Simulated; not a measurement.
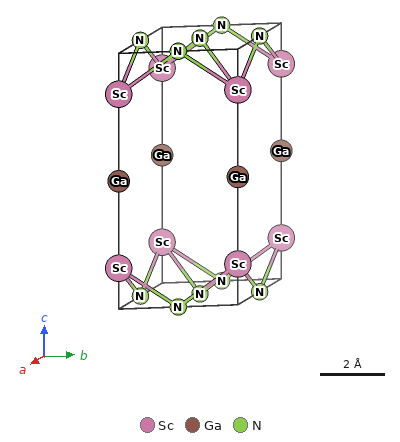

**Figure 1.** The structure as given in the input (ball-and-stick view of the cell of the calculation, seen slightly off an axis).

Single-point calculation, with input and output: Sc$_{2}$GaN$_{3}$

Sc$_{2}$GaN$_{3}$ (P6/mmm, 6 atoms in the cell), computed with DFT PBE, scalar-relativistic, plane waves, PAW, spin-polarised.

The structure was made by a generator, so it may or may not be a known phase.

**Input file**
```yaml
crystal:
  lattice:
    - [3.798909339, 0.0, 0.0]
    - [-1.8994546695, 3.2899519942, 0.0]
    - [0.0, 0.0, 8.2762146772]
  atoms:
    - { symbol: Sc, position: [0.0, 0.0, 0.1595763709] }
    - { symbol: Sc, position: [0.0, 0.0, 0.8404236291] }
    - { symbol: Ga, position: [0.0, 0.0, 0.5] }
    - { symbol: "N", position: [0.5, 0.0, 0.0], spin: 1.0 }
    - { symbol: "N", position: [0.0, 0.5, 0.0], spin: 1.0 }
    - { symbol: "N", position: [0.5, 0.5, 0.0], spin: 1.0 }
basis:
  ecutwfc: 420
kpoints:
  mp_grid: { grid: [6, 6, 2] }
hamiltonian:
  xc: pbe
scf:
  occupations: { method: gaussian, width: 0.1 }
  lower_state_search: "off"
output:
  forces: true
  stress: true
  eigenvalues: true
  populations: true
magnetization:
  spin_polarized: true
```

Hardware: 1 thread of Arm Neoverse V2, 24 GiB of memory available, shared host.

Command:
```bash
dft run input.yaml --threads 1 --pin off --max-ram 2560MiB --backend cpu --events-out ev --progress --plain --runs-dir out
```

**What the program printed**
```
Engine: dft, aarch64-unknown-linux-gnu
Pseudopotentials: kind: paw
Pseudopotential: Sc, paw, valence charge 11, recommended cutoff 420 eV (normal), Sc.paw
Pseudopotential: Ga, paw, valence charge 13, recommended cutoff 420 eV (normal), Ga.paw
Pseudopotential: N, paw, valence charge 5, recommended cutoff 420 eV (normal), N.paw
Functional definition: PBE
  parameter kappa = 0.804
  parameter beta = 0.06672455060314922
  exchange = pbe_x(kappa = kappa, mu = beta*pi^2/3)
  correlation = pbe_c(beta = beta)
Crystal: 6 atoms, lattice volume = 103.438 Å³
Basis set: ecut = 420 eV, 2019 PW (Γ), exchange–correlation on 54×54×120 points (8 copies of the dense FFT grid, shifted against one another)
Bands: 33, of which v1, the nominal top of the filled ones, is band 25 counted from 1 (24 counted from 0)
Symmetry: 24 space group operations
Space group: P6/mmm (ITA 191), of the structure as read, at distance tolerance 4.7e-5 Å
Magnetic group: BNS 191.233 (UNI 1463), of the structure as read, at distance tolerance 4.7e-5 Å
k-points: 14 of 72
Non-local potential: Sc, projectors of the file, l = 0: 3, l = 1: 2, l = 2: 3, l = 3: 1
Non-local potential: Ga, projectors of the file, l = 0: 2, l = 1: 2, l = 2: 3, l = 3: 1
Non-local potential: N, projectors of the file, l = 0: 2, l = 1: 2, l = 2: 1
PAW form: soft (Blöchl's): semilocal exchange-correlation on the pseudo side does not see the compensation charge
PAW one-centre angular grid: Sc, 590 points (default); XC on 64 Gauss nodes
PAW one-centre angular grid: Ga, 590 points (default); XC on 64 Gauss nodes
PAW one-centre angular grid: N, 110 points (default); XC on 64 Gauss nodes
Initial density: superposition of atomic densities (chi_scale 0.1, normalization cell, long waves 45 % of neutral atoms (reshape's long-wave potential 1.45 eV rms, cloud 2.41 Å wide))
Starting moments: Σ|m| = 3 μB on 3 of 6 sites
Initial wavefunctions: pseudopotential atomic-orbital guess
Functional: x = pbe(κ = 0.804, μ = 0.2195149727645171), c = pbe(β = 0.06672455060314922)
SCF iter   1: F=—  HF=-9206.716239 eV  |F-HF|=—  |Δ(HF+E_count)|=         —  Δρ=8.17e-2 (↑8.17e-2 ↓4.08e-2)  dr2=4.12e1  dr2_m=6.89e-1  M=1.085 μB ∫|m|=1.230 μB  β_m=0.30  ethr=3.10e-3  ⟨swp⟩=4.5  Hψ=3415  notcnv=0
preconditioner: auto → Kerker (q_TF=auto, 2.417 Å⁻¹)  [metal: Δε(μ)=0.055 eV  Ē_g=10.660 eV  σ=0.100 eV  W_gap=0.28  n_scr=24 (ndim 8)  ℏωp=21.3 eV  f_vac=0.000  D(μ)=2.98/eV (n_scr^D=24)]
spin=Collinear: Kerker preconditioning applied to the charge; magnetization (m = ρ↑ − ρ↓) channel mixes plain (no charge-response kernel on spin).
SCF iter   2: F=—  HF=-9203.353356 eV  |F-HF|=—  |Δ(HF+E_count)|=    3.36e0  Δρ=4.01e-2 (↑4.01e-2 ↓2.89e-2)  dr2=8.72e0  dr2_m=5.08e-1  M=0.629 μB ∫|m|=0.898 μB  β_m=0.30  ethr=3.10e-3  ⟨swp⟩=2.7  Hψ=1802  notcnv=0  defer=51
SCF iter   3: F=—  HF=-9202.934172 eV  |F-HF|=—  |Δ(HF+E_count)|=   4.19e-1  Δρ=3.07e-2 (↑2.46e-2 ↓3.07e-2)  dr2=2.31e0  dr2_m=4.65e-1  M=0.310 μB ∫|m|=0.635 μB  β_m=0.30  ethr=3.10e-3  ⟨swp⟩=2.1  Hψ=1306  notcnv=0  defer=54
SCF iter   4: F=—  HF=-9202.803572 eV  |F-HF|=—  |Δ(HF+E_count)|=   1.31e-1  Δρ=1.93e-2 (↑1.93e-2 ↓1.65e-2)  dr2=4.24e-1  dr2_m=2.76e-1  M=0.238 μB ∫|m|=0.505 μB  β_m=0.30  ethr=3.10e-3  ⟨swp⟩=2.1  Hψ=1235  notcnv=0  defer=52
SCF iter   5: F=—  HF=-9202.833713 eV  |F-HF|=—  |Δ(HF+E_count)|=   3.01e-2  Δρ=1.47e-2 (↑1.34e-2 ↓1.47e-2)  dr2=6.67e-2  dr2_m=1.66e-1  M=0.190 μB ∫|m|=0.410 μB  β_m=0.30  ethr=8.48e-4  ⟨swp⟩=2.4  Hψ=1354  notcnv=0  defer=55
SCF iter   6: F=—  HF=-9202.877867 eV  |F-HF|=—  |Δ(HF+E_count)|=   4.42e-2  Δρ=1.16e-2 (↑9.59e-3 ↓1.16e-2)  dr2=4.72e-2  dr2_m=9.78e-2  M=0.163 μB ∫|m|=0.349 μB  β_m=0.30  ethr=1.33e-4  ⟨swp⟩=2.0  Hψ=1104  notcnv=0  defer=56
SCF iter   7: F=—  HF=-9202.899101 eV  |F-HF|=—  |Δ(HF+E_count)|=   2.12e-2  Δρ=8.96e-3 (↑8.96e-3 ↓6.36e-3)  dr2=2.69e-2  dr2_m=5.37e-2  M=0.162 μB ∫|m|=0.310 μB  β_m=0.30  ethr=9.44e-5  ⟨swp⟩=2.0  Hψ=1415  notcnv=0  defer=56
Mixer restart at iter 7: flushing history
spin-set hold released at iteration 7 (site moments contracting): the magnetisation degrees of freedom join the quasi-Newton model from the next iteration; the mixer history was flushed
SCF iter   8: F=—  HF=-9202.911633 eV  |F-HF|=—  |Δ(HF+E_count)|=   1.25e-2  Δρ=6.34e-3 (↑6.34e-3 ↓5.57e-3)  dr2=8.15e-3  dr2_m=3.28e-2  M=0.141 μB ∫|m|=0.268 μB  β_m=0.65  ethr=5.39e-5  ⟨swp⟩=1.5  Hψ=1082  notcnv=0  defer=56
SCF iter   9: F=—  HF=-9202.934736 eV  |F-HF|=—  |Δ(HF+E_count)|=   2.31e-2  Δρ=2.91e-3 (↑2.91e-3 ↓8.20e-4)  dr2=1.30e-2  dr2_m=2.41e-3  M=0.075 μB ∫|m|=0.124 μB  β_m=0.60  ethr=1.63e-5  ⟨swp⟩=2.0  Hψ=1434  notcnv=0  defer=56
SCF iter  10: F=—  HF=-9202.934793 eV  |F-HF|=—  |Δ(HF+E_count)|=   5.67e-5  Δρ=6.47e-4 (↑3.58e-4 ↓6.47e-4)  dr2=3.06e-4  dr2_m=2.08e-4  M=0.055 μB ∫|m|=0.076 μB  β_m=0.80  ethr=1.63e-5  ⟨swp⟩=1.9  Hψ=1218  notcnv=0  defer=56
SCF iter  11: F=—  HF=-9202.935149 eV  |F-HF|=—  |Δ(HF+E_count)|=   3.57e-4  Δρ=2.02e-4 (↑2.02e-4 ↓1.58e-4)  dr2=9.49e-5  dr2_m=2.46e-5  M=0.048 μB ∫|m|=0.052 μB  β_m=0.90  ethr=6.12e-7  ⟨swp⟩=2.0  Hψ=1348  notcnv=0  defer=56
SCF iter  12: F=—  HF=-9202.935249 eV  |F-HF|=—  |Δ(HF+E_count)|=   9.92e-5  Δρ=1.00e-4 (↑1.00e-4 ↓9.17e-5)  dr2=1.49e-5  dr2_m=6.98e-6  M=0.047 μB ∫|m|=0.047 μB  β_m=0.95  ethr=1.90e-7  ⟨swp⟩=2.0  Hψ=1490  notcnv=0  defer=56
SCF iter  13: F=—  HF=-9202.935287 eV  |F-HF|=—  |Δ(HF+E_count)|=   3.82e-5  Δρ=6.62e-5 (↑6.43e-5 ↓6.62e-5)  dr2=4.09e-6  dr2_m=2.61e-6  M=0.047 μB ∫|m|=0.047 μB  β_m=0.82  ethr=2.99e-8  ⟨swp⟩=2.3  Hψ=1551  notcnv=0  defer=56
SCF iter  14: F=—  HF=-9202.935292 eV  |F-HF|=—  |Δ(HF+E_count)|=   5.64e-6  Δρ=4.04e-5 (↑3.38e-5 ↓4.04e-5)  dr2=1.51e-7  dr2_m=1.28e-6  M=0.048 μB ∫|m|=0.049 μB  β_m=0.91  ethr=8.19e-9  ⟨swp⟩=2.5  Hψ=1587  notcnv=0  defer=56
SCF iter  15: F=—  HF=-9202.935298 eV  |F-HF|=—  |Δ(HF+E_count)|=   5.82e-6  Δρ=2.47e-5 (↑2.47e-5 ↓2.39e-5)  dr2=3.17e-7  dr2_m=5.42e-7  M=0.050 μB ∫|m|=0.051 μB  β_m=0.95  ethr=2.00e-10  ⟨swp⟩=11.2  Hψ=4711  notcnv=0
SCF iter  16: F=—  HF=-9202.935302 eV  |F-HF|=—  |Δ(HF+E_count)|=   3.46e-6  Δρ=2.24e-5 (↑2.19e-5 ↓2.24e-5)  dr2=5.43e-8  dr2_m=4.57e-7  M=0.055 μB ∫|m|=0.056 μB  β_m=0.98  ethr=2.00e-10  ⟨swp⟩=3.3  Hψ=3932  notcnv=0
SCF iter  17: F=—  HF=-9202.935305 eV  |F-HF|=—  |Δ(HF+E_count)|=   3.53e-6  Δρ=2.42e-5 (↑2.28e-5 ↓2.42e-5)  dr2=1.07e-8  dr2_m=5.23e-7  M=0.060 μB ∫|m|=0.062 μB  β_m=0.99  ethr=1.09e-10  ⟨swp⟩=6.1  Hψ=3854  notcnv=0
SCF iter  18: F=—  HF=-9202.935307 eV  |F-HF|=—  |Δ(HF+E_count)|=   1.36e-6  Δρ=2.44e-5 (↑2.37e-5 ↓2.44e-5)  dr2=2.01e-9  dr2_m=5.47e-7  M=0.062 μB ∫|m|=0.064 μB  β_m=0.99  ethr=2.14e-11  ⟨swp⟩=4.6  Hψ=3025  notcnv=0
SCF iter  19: F=—  HF=-9202.935302 eV  |F-HF|=—  |Δ(HF+E_count)|=   4.65e-6  Δρ=2.26e-5 (↑2.26e-5 ↓2.16e-5)  dr2=1.41e-8  dr2_m=4.61e-7  M=0.055 μB ∫|m|=0.057 μB  β_m=0.20  ethr=4.02e-12  ⟨swp⟩=6.1  Hψ=3934  notcnv=0
SCF iter  20: F=—  HF=-9202.935299 eV  |F-HF|=—  |Δ(HF+E_count)|=   2.91e-6  Δρ=2.12e-5 (↑2.00e-5 ↓2.12e-5)  dr2=4.76e-9  dr2_m=4.01e-7  M=0.051 μB ∫|m|=0.052 μB  β_m=0.20  ethr=4.02e-12  ⟨swp⟩=5.6  Hψ=3752  notcnv=0
SCF iter  21: F=—  HF=-9202.935295 eV  |F-HF|=—  |Δ(HF+E_count)|=   4.04e-6  Δρ=1.87e-5 (↑1.80e-5 ↓1.87e-5)  dr2=4.90e-9  dr2_m=3.18e-7  M=0.043 μB ∫|m|=0.045 μB  β_m=0.21  ethr=4.02e-12  ⟨swp⟩=6.1  Hψ=3935  notcnv=0
SCF iter  22: F=—  HF=-9202.935290 eV  |F-HF|=—  |Δ(HF+E_count)|=   4.79e-6  Δρ=1.53e-5 (↑1.39e-5 ↓1.53e-5)  dr2=1.35e-8  dr2_m=2.00e-7  M=0.033 μB ∫|m|=0.034 μB  β_m=1.00  ethr=4.02e-12  ⟨swp⟩=6.9  Hψ=4068  notcnv=0
iter 23 did not close the SCF: its close was put off for a magnetic moment that had not settled (scf_convergence_deferred on its scf_iter line)
SCF iter  23: F=-9202.935285 eV  HF=-9202.935285 eV  |F-HF|=7.24e-8  |Δ(HF+E_count)|=   4.87e-6  Δρ=8.66e-6 (↑6.99e-6 ↓8.66e-6)  dr2=2.49e-8  dr2_m=5.55e-8  M=0.017 μB ∫|m|=0.018 μB  β_m=1.00  ethr=4.02e-12  ⟨swp⟩=7.3  Hψ=4244  notcnv=0
iter 24 did not close the SCF: its close was put off for a magnetic moment that had not settled (scf_convergence_deferred on its scf_iter line)
SCF iter  24: F=-9202.935284 eV  HF=-9202.935284 eV  |F-HF|=2.51e-8  |Δ(HF+E_count)|=   1.19e-6  Δρ=5.29e-6 (↑4.44e-6 ↓5.29e-6)  dr2=7.51e-9  dr2_m=2.14e-8  M=0.011 μB ∫|m|=0.011 μB  β_m=1.00  ethr=4.02e-12  ⟨swp⟩=2.1  Hψ=3909  notcnv=0
iter 25 did not close the SCF: its close was put off for a magnetic moment that had not settled (scf_convergence_deferred on its scf_iter line)
SCF iter  25: F=-9202.935283 eV  HF=-9202.935283 eV  |F-HF|=1.37e-8  |Δ(HF+E_count)|=   7.22e-7  Δρ=1.79e-6 (↑1.67e-6 ↓1.79e-6)  dr2=1.78e-8  dr2_m=7.41e-11  M=0.000 μB ∫|m|=0.000 μB  β_m=1.00  ethr=4.02e-12  ⟨swp⟩=2.1  Hψ=4073  notcnv=0
iter 26 did not close the SCF: its close was put off for a magnetic moment that had not settled (scf_convergence_deferred on its scf_iter line)
SCF iter  26: F=-9202.935283 eV  HF=-9202.935283 eV  |F-HF|=2.66e-8  |Δ(HF+E_count)|=   6.09e-8  Δρ=3.40e-6 (↑3.40e-6 ↓1.78e-6)  dr2=3.56e-8  dr2_m=2.06e-9  M=0.003 μB ∫|m|=0.003 μB  β_m=0.91  ethr=4.02e-12  ⟨swp⟩=1.5  Hψ=3508  notcnv=0
SCF iter  27: F=-9202.935283 eV  HF=-9202.935283 eV  |F-HF|=4.91e-11  |Δ(HF+E_count)|=   6.31e-8  Δρ=2.78e-7 (↑2.78e-7 ↓1.94e-7)  dr2=1.85e-10  dr2_m=4.09e-11  M=0.000 μB ∫|m|=0.000 μB  ethr=4.02e-12  ⟨swp⟩=1.1  Hψ=3377  notcnv=0
WARN: the starting moments were not kept: the SCF closed with an absolute magnetisation of 4.3e-4 μB, where they sum to 3 μB in size (3 sites). That is at most 0.1 of that sum. Measured as dr2_m measures the in/out step, that magnetisation stands 1.8e-8 eV from none, at or under the dr2_threshold of 1.0e-7 eV: it is no larger than a step whose dr2_m would equal this threshold. The system may hold no moment; this SCF shows only that its start led to no more than that. To try another start: raise the starting moments (crystal.atoms[].spin, magnetization.per_species, magnetization.initial_magnetization, or on a non-collinear deck that types none of these the spinor_matrix: blocks that start its atoms; where the total moment is fixed, keep their sum and leave initial_magnetization as it is; typed ones take the place of any that the run laid by itself, positive ones on a crystal's lanthanoids without a Hubbard term where scf.initial_density.shell_occupations: [] is typed) or, if the notice of its spin-set hold's release reads "site moments contracting" or "site moments show no strong build", lengthen the hold (scf.mixing.spin_hold: { on: { confirm: 4 } }). Each may lead to a state that holds a moment. A second SCF, from the converged charge density, with the starting moments and any scf.initial_density.shell_occupations laid on it anew, would have followed, and was not run: the deck does not ask for one (magnetization.retry_lost_moments is false, the default). To let it run, set magnetization.retry_lost_moments: true and run the deck again, where that key's refused combinations let it; where memory then withholds it, that run's warning says so.
The SCF converged. Along the directions that its mixing steps explored, a Ritz value of the dielectric operator 1 − χ₀K read negative at each of the last 4 readings (its real part and the size of its imaginary part sum to between -0.048 and -0.037).
SCF 1 converged in 27 iterations: F = -9202.935283 eV  dr2 = 1.85e-10
  greatest PAW one-centre occupation: 0.998 electrons in one spin orbital (limit 2), on the Sc atom at site 1 (counted from 0), in its partial waves of l = 0
```

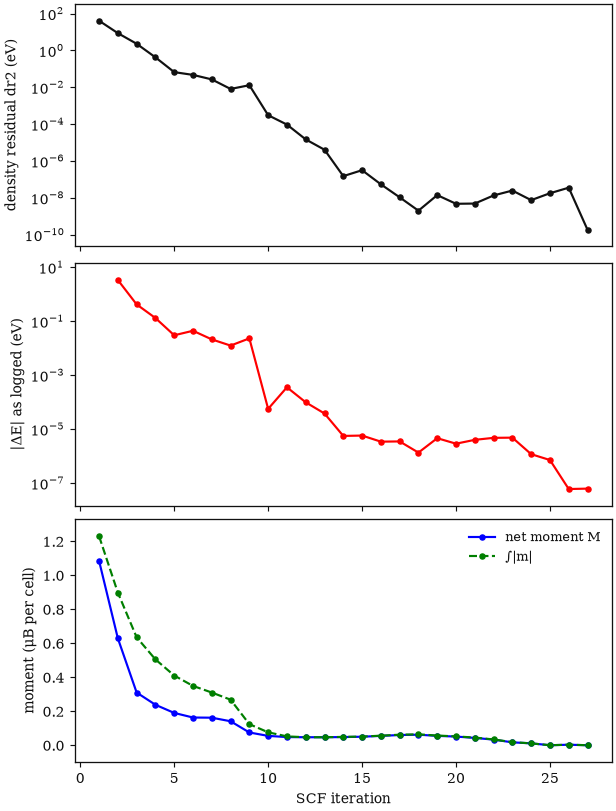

**Figure 2.** Convergence of the self-consistent field: density residual dr2, size of the energy change and magnetic moment against the SCF iteration. The residual falls unevenly and jumps up by a factor of two or more 5 times on the way down. The net moment goes from 1.1 to 0.0 μB per cell, and ∫|m| falls to zero.

```
No search for a lower state was made along the close's negative reading: the deck asks for none (scf.lower_state_search: off) (following: asked_to_warn; scf.lower_state_search in the input reference).
SCF converged after 27 iterations
Magnetization: 0.0004 μB (25.0002 up, 24.9998 down)
Absolute magnetization: 0.0004 μB (∫|ρ↑−ρ↓|, with the PAW one-centre terms)
Spin contamination: 0.0000 ħ² per cell (⟨S²⟩ above its minimum at these occupations)
Per-site moments (μB) at R_I (Å): [(7.899029318031485e-5, 0.9543065706126332), (7.899029318031455e-5, 0.9543065706126332), (4.665987591916168e-5, 1.1621853521945325), (2.0944077164858537e-6, 0.7835250511630402), (2.0944077167029364e-6, 0.7835250511630402), (2.0944077166604433e-6, 0.7835250511630403)]
Free energy (F): -9202.935283 eV
Harris-Foulkes:  -9202.935283 eV  (|F-HF|=4.91e-11)
Internal energy: -9202.909634 eV  (E = F + TS)
E sigma→0 (E₀):  -9202.922459 eV
Entropy (-TS):   -0.025650 eV (-4.275 meV/atom)
Fermi energy:    7.431381 eV
--- Per-component energies (eV) ---
  E_band       = -459.661417
  E_kinetic    = 1018.427901
  E_local      = -5574.835449  (includes V_loc(G=0)·N_el)
  E_nonlocal   = 725.113348
  E_hartree    = 2302.029662
  E_xc         = -457.402126
  E_vxc        = -544.302366  (∫ρ·V_xc dr)
  E_paw        = -4272.917301  (= ΣΔE_a)
  E_vpaw       = -688.123737  (= ΣTr[D̂ρ^β])
  E_aug_tail   = 0.000121  (compensation charges beyond the density's cutoff)
  E_ewald      = -2943.325790
  E_smearing   = -0.025650  (= −TS)
  E_closure    = 0.000000  (closes the sum)
  Σ components = -9202.935283   (vs F -9202.935283, Δ=0.00e0)
--- Forces (eV/Å), atoms counted from 1 ---
  atom   1  Sc    -0.00000000    -0.00000000    -0.00860582
  atom   2  Sc     0.00000000     0.00000000     0.00860582
  atom   3  Ga     0.00000000     0.00000000     0.00000000
  atom   4  N      0.00000000    -0.00000000     0.00000000
  atom   5  N      0.00000000    -0.00000000     0.00000000
  atom   6  N      0.00000000     0.00000000     0.00000000
  max |Σ_I F_I| component: 1.73e-18 eV/Å
--- Stress (GPa, compression-positive) ---
        0.189823      -0.000000       0.000000
       -0.000000       0.189823       0.000000
        0.000000       0.000000       0.041486
  P = ⅓ Tr σ = 0.1404 GPa (1.404 kbar)
--- Band table (eV; the first three rows and the last of 28) ---
  k-point 0 ↑: bands = ["-42.2060", "-42.0932", "-21.3255", "-20.8099", "-20.8099", "-20.6889", "-20.6889", "-20.5560", "-11.3332", "-7.0410", "-7.0410", "-7.0344", "-7.0004", "-7.0004", "-3.6726", "-3.6726", "-1.3954", "0.7393", "0.7393", "0.8324", "1.0479", "5.6582", "5.6582", "6.0999", "7.2773", "9.9123", "10.3387", "10.3387", "10.3681", "10.3681", "10.7661", "10.7661", "10.9702"]
  k-point 1 ↑: bands = ["-42.2060", "-42.0933", "-21.3243", "-20.8099", "-20.8099", "-20.6889", "-20.6889", "-20.5574", "-11.3328", "-7.0410", "-7.0410", "-7.0340", "-7.0005", "-7.0005", "-3.6726", "-3.6726", "-1.3954", "0.5674", "0.7400", "0.7400", "1.4342", "5.5720", "5.6579", "5.6579", "7.2899", "10.1377", "10.1377", "10.3758", "10.3758", "10.7858", "11.0409", "11.0409", "11.4191"]
  k-point 2 ↑: bands = ["-42.2042", "-42.0917", "-21.3136", "-20.8434", "-20.8175", "-20.7092", "-20.6941", "-20.5533", "-11.0900", "-7.0426", "-7.0342", "-7.0304", "-7.0043", "-7.0013", "-5.2264", "-3.8895", "-0.1824", "1.1608", "1.2422", "1.4350", "1.5662", "5.2791", "5.8818", "6.3402", "7.3519", "9.7784", "9.8166", "9.8774", "10.1307", "10.2135", "10.5745", "10.6121", "11.4592"]
  k-point 13 ↓: bands = ["-42.1976", "-42.0864", "-21.2642", "-20.9042", "-20.9042", "-20.7458", "-20.7458", "-20.5453", "-9.0001", "-9.0001", "-7.0280", "-7.0280", "-7.0183", "-7.0110", "-7.0110", "-4.9386", "2.9567", "2.9567", "3.2326", "3.4106", "3.4106", "4.0806", "6.3380", "7.2405", "7.2405", "7.6450", "8.2749", "8.2749", "9.5993", "9.5993", "10.1800", "10.1800", "10.3412"]
--- Löwdin populations: 6 sites ---
  site symbol       q [e]    m [muB]
     0     Sc     10.0864     0.0001
     1     Sc     10.0864     0.0001
     2     Ga     13.5376     0.0001
     3      N      5.3802     0.0000
     4      N      5.3802     0.0000
     5      N      5.3802     0.0000
  spilling = 0.002976 (of n_electrons = 50.000000)
```

**File populations.tsv**
```
# site	symbol	l	j	q_up	q_dn
# orbitals = lowdin
# n_electrons = 50.000000
# spilling = 0.002976
0	Sc	0_3S	-	0.978771	0.978771
0	Sc	0_4S	-	0.210066	0.210055
0	Sc	1_3P	-	2.990707	2.990706
0	Sc	2_3D	-	0.863744	0.863609
1	Sc	0_3S	-	0.978771	0.978771
1	Sc	0_4S	-	0.210066	0.210055
1	Sc	1_3P	-	2.990707	2.990706
1	Sc	2_3D	-	0.863744	0.863609
2	Ga	0_4S	-	0.801986	0.801988
2	Ga	1_4P	-	0.969848	0.969737
2	Ga	2_3D	-	4.997036	4.997036
3	N	0_2S	-	0.851340	0.851340
3	N	1_2P	-	1.838784	1.838781
4	N	0_2S	-	0.851340	0.851340
4	N	1_2P	-	1.838784	1.838781
5	N	0_2S	-	0.851340	0.851340
5	N	1_2P	-	1.838784	1.838781
```

**Summary**

| quantity | value |
| --- | --- |
| outcome | converged |
| space group (tolerance 0.01 Å) | P6/mmm (191) |
| electrons treated | 50 |
| free energy | −9202.9353 eV |
| Fermi energy | 7.431 eV |
| gap on the k-point mesh | none (metallic) |
| net moment of the cell | 0.00 μB |
| integrated absolute moment | 0.00 μB |
| pressure | 0.14 GPa |
| largest force (length of the vector) | 0.009 eV/Å |
| wall time | 19 s |
| peak memory | 0.41 GiB |

**Remarks**

The electronic state found may not be the lowest one. Warnings of the run: a screening estimate came out negative during mixing; some starting moments were not kept.
